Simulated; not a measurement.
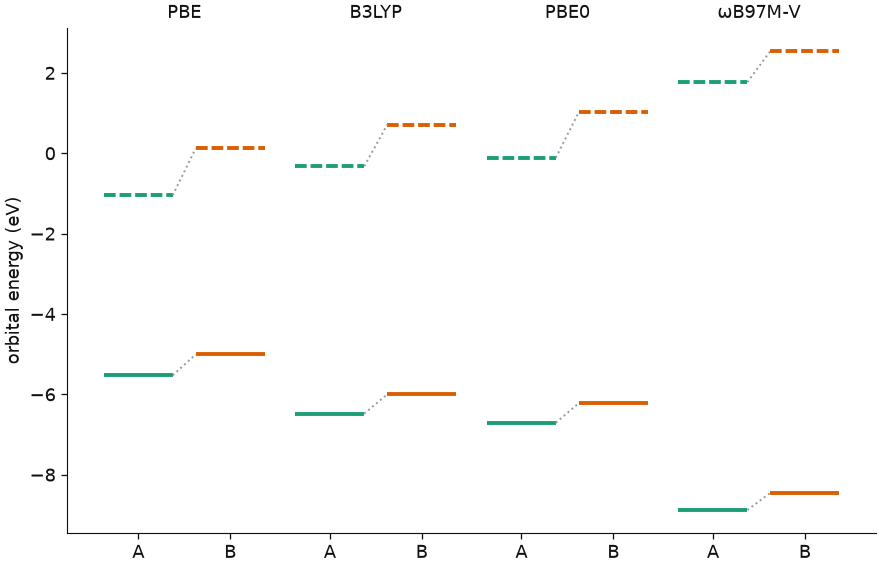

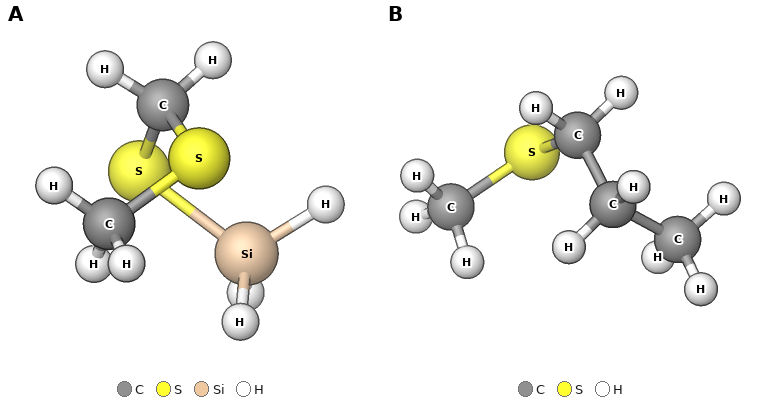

One change: A, C₂H₈S₂Si (SMILES CSCS[SiH3]), becomes B, C₄H₁₀S (SMILES CCCSC). SiH₃S (bound through S) on C is replaced by C₂H₅. HOMO (solid) and LUMO (dashed) computed in def2-TZVPP at PBE0-D4/def2-TZVP geometries, both minima by their frequencies, gas phase. Empty levels above zero depend strongly on the basis.

**What does the change do to HOMO and LUMO?**

PBE: the HOMO rises by 0.52 eV, the LUMO rises by 1.17 eV, and the separation goes from 4.48 to 5.13 eV. B3LYP: the HOMO rises by 0.48 eV, the LUMO rises by 1.03 eV, and the separation goes from 6.16 to 6.71 eV. PBE0: the HOMO rises by 0.49 eV, the LUMO rises by 1.14 eV, and the separation goes from 6.60 to 7.24 eV. ωB97M-V: the HOMO rises by 0.43 eV, the LUMO rises by 0.78 eV, and the separation goes from 10.65 to 11.00 eV.

**Do the functionals agree on the effect?**

They agree on the direction for both levels; the HOMO shift lies between 0.43 and 0.52 eV and the LUMO shift between 0.78 and 1.17 eV, while the separations themselves differ by up to 6.2 eV between functionals.

Known limits of this run: one conformer of each flexible molecule.
